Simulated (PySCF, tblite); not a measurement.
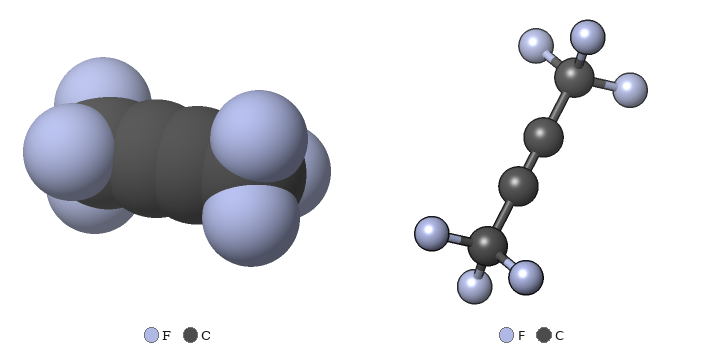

The same structure drawn twice, from different directions.

The geometry was computed by an optimisation with GFN2-xTB. A GFN2-xTB frequency run at this geometry shows a minimum.

Count the atoms of each element.

C₄F₆, 10 atoms: 4 carbon and 6 fluorine.

Name functional groups in it.

Among them: alkyne, C–F bond.

How many atoms are distinct by symmetry?

3: 6 F, 2 C, 2 C.

The parts below concern this one geometry. Atoms keep their numbers from picture to picture.

### Shape

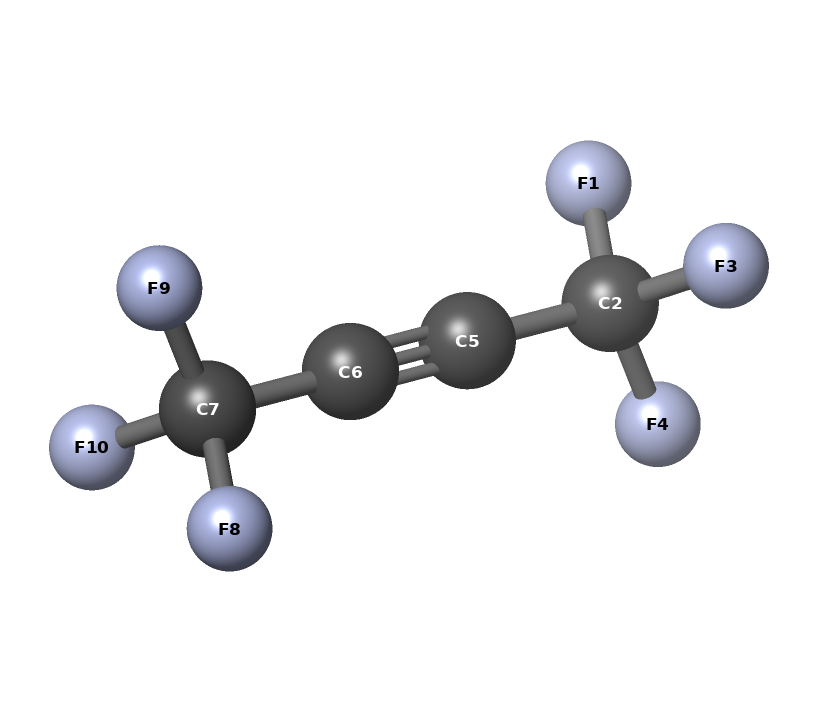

Atoms carry their numbers in the input. A GFN2-xTB frequency run at this geometry shows a minimum.

Give the bond lengths.

```json
{"bond": "F1–C2", "length (Å)": "1.335", "order": "single"}
{"bond": "C2–F3", "length (Å)": "1.335", "order": "single"}
{"bond": "C2–F4", "length (Å)": "1.335", "order": "single"}
{"bond": "C2–C5", "length (Å)": "1.467", "order": "single"}
{"bond": "C5–C6", "length (Å)": "1.198", "order": "triple"}
{"bond": "C6–C7", "length (Å)": "1.467", "order": "single"}
{"bond": "C7–F8", "length (Å)": "1.335", "order": "single"}
{"bond": "C7–F9", "length (Å)": "1.335", "order": "single"}
{"bond": "C7–F10", "length (Å)": "1.335", "order": "single"}
```

### Charges

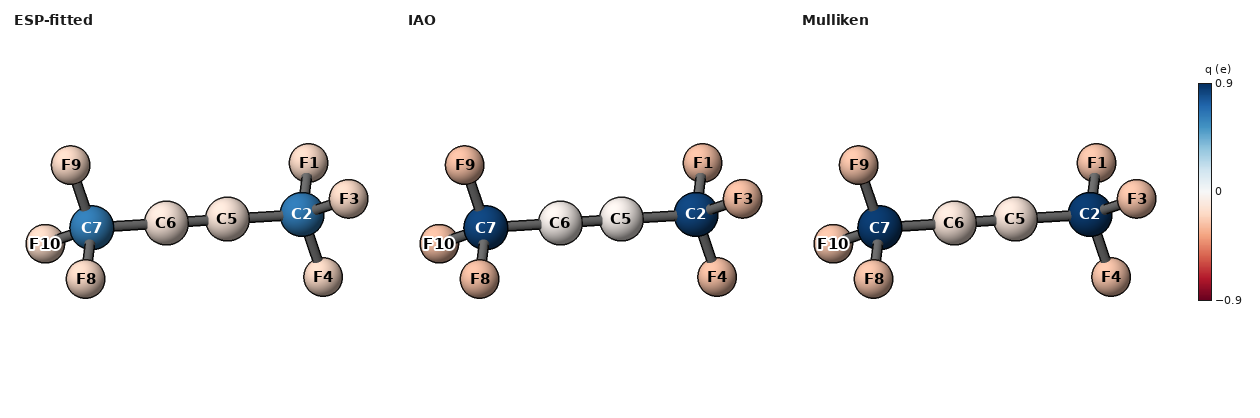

Atomic charges of one calculation by 3 schemes, on one colour scale. A GFN2-xTB frequency run at this geometry shows a minimum. Method: PBE0/pcSseg-1 (PySCF 2.14.0).

List the charges (e), one line for each set of equivalent atoms.

```
       atom  ESP-fitted    IAO  Mulliken
F1, F3, F4…       −0.17  −0.26     −0.25
     C2, C7        0.63   0.82      0.85
     C5, C6       −0.11  −0.04     −0.10
```

### Electronic properties

A GFN2-xTB frequency run at this geometry shows a minimum. Method: PBE0/pcSseg-1, gas phase (PySCF 2.14.0).

Computed properties:

- HOMO energy (Kohn–Sham orbital): −10.15 eV
- LUMO energy (Kohn–Sham orbital): −1.33 eV
- HOMO–LUMO gap: 8.81 eV

### NMR shielding

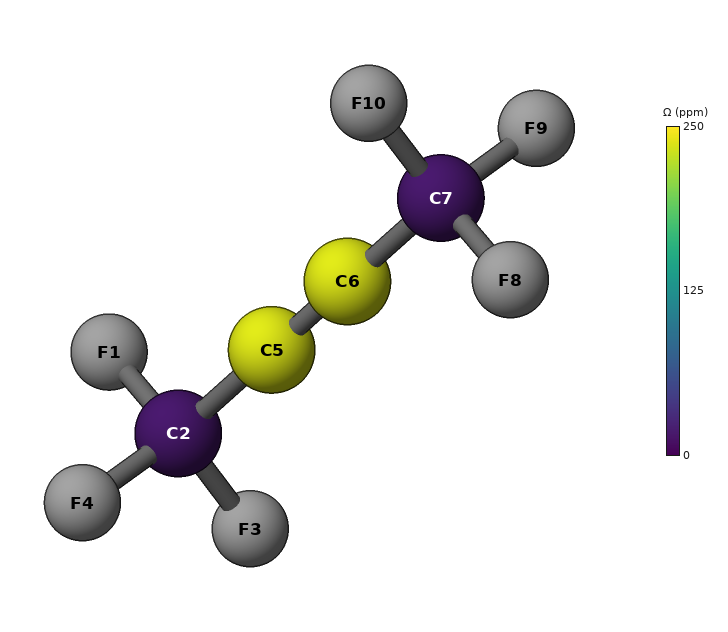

The C atoms are coloured by the span of their shielding tensor. A GFN2-xTB frequency run at this geometry shows a minimum. Method: GIAO PBE0/pcSseg-1 NMR shielding, non-relativistic, gas phase (PySCF 2.14.0). Principal shieldings σ11 ≤ σ22 ≤ σ33, span Ω = σ33 − σ11, skew κ = 3(σiso − σ22)/Ω.

Which C atom has the most anisotropic shielding?

C5, C6, with a span of 236 ppm.

Give the shielding tensors of the C atoms.

| atom | σ11 | σ22 | σ33 | σiso | Ω | κ |
| --- | --- | --- | --- | --- | --- | --- |
| C2, C7 | 53.1 | 70.1 | 70.2 | 64.4 | 17.1 | −0.99 |
| C5, C6 | 28.1 | 28.2 | 264.0 | 106.8 | 235.8 | 1.00 |

Shieldings and span in ppm.

Mulliken values depend strongly on the basis set and can even reverse the polarity of a bond.

One of the runs behind this, the PBE0/pcSseg-1 NMR shielding run (10 atoms in its input), took 19 s of wall time on one thread (processor not recorded).
